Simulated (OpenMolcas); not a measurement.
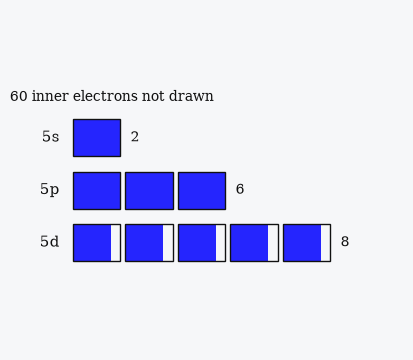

*The outer shells of the leading configuration of the lowest level: a box for each of the 2l + 1 orbitals, shaded by the share of the shell that is filled, with the electron count at the right.*

## Multiconfigurational calculation for Pt²⁺ complex

System: Pt²⁺ with 6 ligands (Cl; octahedron, 2.48 Å), neutralised by 6 outer point charges of +0.67 e, whose field is part of the energies.
Method: state-averaged SS-CASPT2, IPEA shift 0.25, sigma2 shift 0.3 hartree, closed shells 5s 5p of the metal and the valence shells of the ligands correlated, active space 8 electrons in the shell 5d, basis ANO-RCC-VDZP on the metal and ANO-RCC-VDZP on the ligands, DKH2 scalar Hamiltonian, spin-orbit coupling by RASSI with atomic mean-field integrals (OpenMolcas).

### Input
```
&GATEWAY
Coord
7

Pt 0.0 0.0 0.0
Cl 2.480000 0.000000 0.000000
Cl 0.000000 2.480000 0.000000
Cl -2.480000 0.000000 0.000000
Cl 0.000000 -2.480000 0.000000
Cl 0.000000 0.000000 2.480000
Cl 0.000000 0.000000 -2.480000
Basis=Pt.ANO-RCC-VDZP,Cl.ANO-RCC-VDZP
Group=XYZ
NoMove
AngMom=0.0 0.0 0.0
AMFI
RICD
XField
3 Angstrom 0
4.880000 0.000000 0.000000 0.666667
0.000000 4.880000 0.000000 0.666667
0.000000 0.000000 4.880000 0.666667
&SEWARD
&RASSCF
FileOrb=start.orb
Symmetry=1
Spin=3
nActEl=8 0 0
Inactive=42 46
Ras2=5 0
CIRoot=10 10 1
SDav=10
CIMx=300
Iter=150 100
PrWF=0.3
OrbListing=Nothing
MaxOrb=0
LevShft=1.0
>>> COPY $Project.JobIph JOB001
&RASSCF
FileOrb=start.orb
Symmetry=1
Spin=1
nActEl=8 0 0
Inactive=42 46
Ras2=5 0
CIRoot=15 15 1
SDav=15
CIMx=300
Iter=150 100
PrWF=0.3
OrbListing=Nothing
MaxOrb=0
LevShft=1.0
>>> COPY $Project.JobIph JOB002
&RASSI
NrOfJobIphs=2 10 15
1 2 3 4 5 6 7 8 9 10
1 2 3 4 5 6 7 8 9 10 11 12 13 14 15
IphNames
JOB001
JOB002
EJob
SpinOrbit
DIPRint=1.0
SOCoupling=1000.0
Subsets=2
Property=9
'ANGMOM' 1 'ANGMOM' 2 'ANGMOM' 3 'MLTPL  1' 1 'MLTPL  1' 2 'MLTPL  1' 3
'AMFI' 1 'AMFI' 2 'AMFI' 3
SOProperty=3
'ANGMOM' 1 'ANGMOM' 2 'ANGMOM' 3
>>> COPY JOB001 $Project.JobIph
&CASPT2
Multistate=10 1 2 3 4 5 6 7 8 9 10
NoMult
Frozen=29 31
IPEA=0.25
Sig2=0.3
MaxIter=60
WThr=0.0 0.3 0.05
PrWF=0.5
NoMix
>>> COPY JOB002 $Project.JobIph
&CASPT2
Multistate=15 1 2 3 4 5 6 7 8 9 10 11 12 13 14 15
NoMult
Frozen=29 31
IPEA=0.25
Sig2=0.3
MaxIter=60
WThr=0.0 0.3 0.05
PrWF=0.5
NoMix
```

The file start.orb holds starting orbitals from an earlier step. A driver script formed the levels outside the program, from RASSI's spin-orbit matrix and the CASPT2 energies (for multi-state variants, the effective Hamiltonian), averaged over the components of each term or state. The log and the time are those of the CASPT2 step.

Hardware: 1 thread of Intel Xeon @ 2.50GHz (Skylake/Cascade Lake), 16 GiB of memory available, shared host.

Command:
```bash
OMP_NUM_THREADS=1 MOLCAS_MEM=2457 MOLCAS_PROJECT=a pymolcas a.inp > a.log  # once for each step of the input, in one work folder
```

### Log (extracts)
```
--- CASPT2 ---
Orbital specifications:
      -----------------------

      Symmetry species                           1   2
                                                ag  au
      Frozen orbitals                           29  31
      Inactive orbitals                         13  15
      Active orbitals                            5   0
      Secondary orbitals                        34  40
      Deleted orbitals                           0   0
      Number of basis functions                 81  86
Type of calculation                        SS-CASPT2
      Fock operator                              state-specific
      IPEA shift                                 0.25
      Real shift                                 0.00
      Imaginary shift                            0.00
      Sigma^2 regularizer                        0.30
      The input orbitals will be transformed to quasi-canonical
Reference energy:      -21163.0545033731
      E2 (Non-variational):      -1.3569270289
      Shift correction:          -0.0000074050
      E2 (Variational):          -1.3569344339
      Total energy:          -21164.4114378070
      Residual norm:              0.0000002358
      Reference weight:           0.65814
      Contributions to the CASPT2 correlation energy
      Active & Virtual Only:         -0.1423991427
      One Inactive Excited:          -0.2417467341
      Two Inactive Excited:          -0.9727811521
Reference energy:      -21162.9988386951
      E2 (Non-variational):      -1.3470278835
      Shift correction:          -0.0000371702
      E2 (Variational):          -1.3470650537
      Total energy:          -21164.3459037489
      Residual norm:              0.0000001374
      Reference weight:           0.65942
      Contributions to the CASPT2 correlation energy
      Active & Virtual Only:         -0.1384160603
      One Inactive Excited:          -0.2427667766
      Two Inactive Excited:          -0.9658450467
::    CASPT2 Root  1     Total energy: -21164.41143781
::    CASPT2 Root  2     Total energy: -21164.34590375
::    CASPT2 Root  3     Total energy: -21164.34591214
::    CASPT2 Root  4     Total energy: -21164.34522364
::    CASPT2 Root  5     Total energy: -21164.32072578
::    CASPT2 Root  6     Total energy: -21164.32075253
::    CASPT2 Root  7     Total energy: -21164.32075481
::    CASPT2 Root  8     Total energy: -21164.26774928
::    CASPT2 Root  9     Total energy: -21164.26776086
::    CASPT2 Root 10     Total energy: -21164.26776372
--- CASPT2 ---
Orbital specifications:
      -----------------------

      Symmetry species                           1   2
                                                ag  au
      Frozen orbitals                           29  31
      Inactive orbitals                         13  15
      Active orbitals                            5   0
      Secondary orbitals                        34  40
      Deleted orbitals                           0   0
      Number of basis functions                 81  86
Type of calculation                        SS-CASPT2
      Fock operator                              state-specific
      IPEA shift                                 0.25
      Real shift                                 0.00
      Imaginary shift                            0.00
      Sigma^2 regularizer                        0.30
      The input orbitals will be transformed to quasi-canonical
Reference energy:      -21163.0064029733
      E2 (Non-variational):      -1.3752863990
      Shift correction:          -0.0002013875
      E2 (Variational):          -1.3754877865
      Total energy:          -21164.3818907598
      Residual norm:              0.0000004421
      Reference weight:           0.65208
      Contributions to the CASPT2 correlation energy
      Active & Virtual Only:         -0.1422969641
      One Inactive Excited:          -0.2581055835
      Two Inactive Excited:          -0.9748838514
Reference energy:      -21163.0064029732
      E2 (Non-variational):      -1.3753173055
      Shift correction:          -0.0001986938
      E2 (Variational):          -1.3755159993
      Total energy:          -21164.3819189726
      Residual norm:              0.0000004430
      Reference weight:           0.65207
      Contributions to the CASPT2 correlation energy
      Active & Virtual Only:         -0.1423169271
      One Inactive Excited:          -0.2581166143
      Two Inactive Excited:          -0.9748837642
::    CASPT2 Root  1     Total energy: -21164.38189076
::    CASPT2 Root  2     Total energy: -21164.38191897
::    CASPT2 Root  3     Total energy: -21164.34992664
::    CASPT2 Root  4     Total energy: -21164.31233427
::    CASPT2 Root  5     Total energy: -21164.31232975
::    CASPT2 Root  6     Total energy: -21164.31222260
::    CASPT2 Root  7     Total energy: -21164.29822549
::    CASPT2 Root  8     Total energy: -21164.29855029
::    CASPT2 Root  9     Total energy: -21164.29861199
::    CASPT2 Root 10     Total energy: -21164.23260596
::    CASPT2 Root 11     Total energy: -21164.23249034
::    CASPT2 Root 12     Total energy: -21164.23197409
::    CASPT2 Root 13     Total energy: -21164.23197612
::    CASPT2 Root 14     Total energy: -21164.23194523
::    CASPT2 Root 15     Total energy: -21164.17086585
```

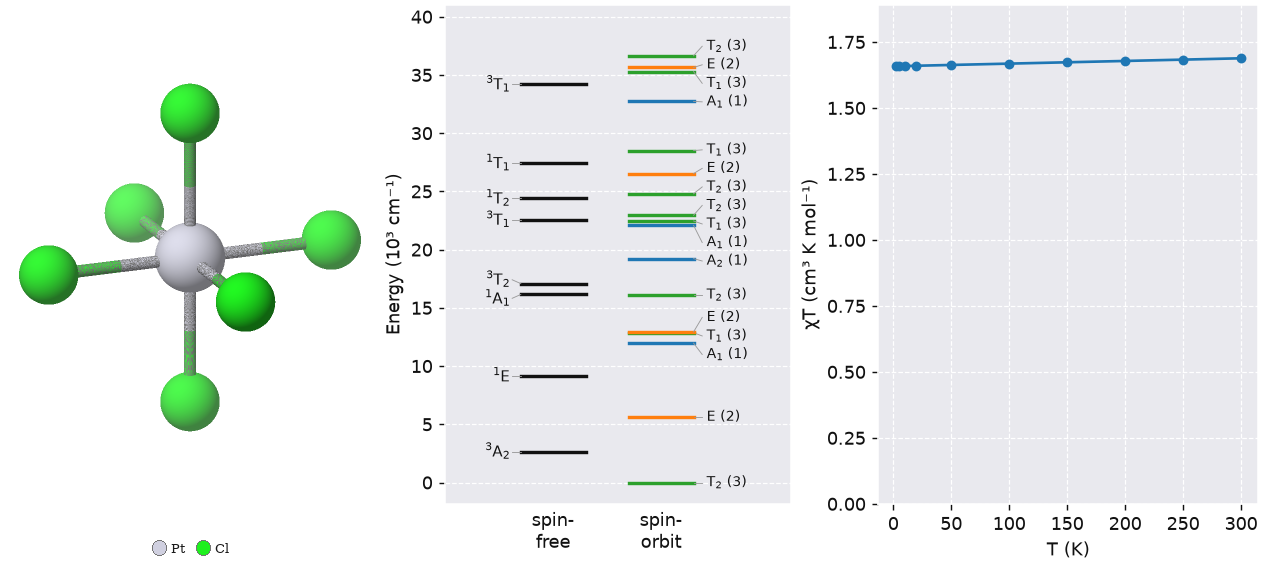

*Pt²⁺ (5d⁸) with 6 ligands, Cl⁻, at 2.48 Å (arrangement: octahedron, Oh), neutralised by outer point charges of +0.67 e, and its levels and susceptibility. Labels give the representation in O, Td, D4 or D3 as the site allows (double group for half-integer spin) where it could be assigned and, in brackets, the degeneracy; spin-free states, where drawn, share the zero of the spin-orbit levels. Powder susceptibility by Van Vleck's formula.*

The ground level is T₂, 3-fold degenerate, 98 % from states of spin multiplicity 3. The next level lies at 5,620 cm⁻¹ (E). The lowest spin-free state is ³A₂; of the same spin there follow at 14,400 cm⁻¹ (³T₂), 19,900 cm⁻¹ (³T₁) and 31,500 cm⁻¹ (³T₁) above it. χT is 1.66 cm³ K mol⁻¹ at 2 K and 1.69 at 300 K, an effective moment of 3.68 μB.

### Summary

- outcome: converged
- energy of the lowest spin-free term: −21164.41144 hartree
- energy of the lowest spin-orbit level: −21164.42354 hartree
- CASPT2 correlation energy: −1.3569 hartree
- largest spread among components of a term: 151.1 cm⁻¹
- lowest reference weight: 0.650
- wall time: 2.2 min
- peak memory: 0.61 GiB

### Notes

The components of ³T2, which symmetry makes degenerate, are split by 151 cm⁻¹ in CASPT2, and those of 1 more by over 50 cm⁻¹. This is an artefact; the levels of such states rest on averages and are uncertain by about as much. Limits: distances are set from ionic radii, not optimised.
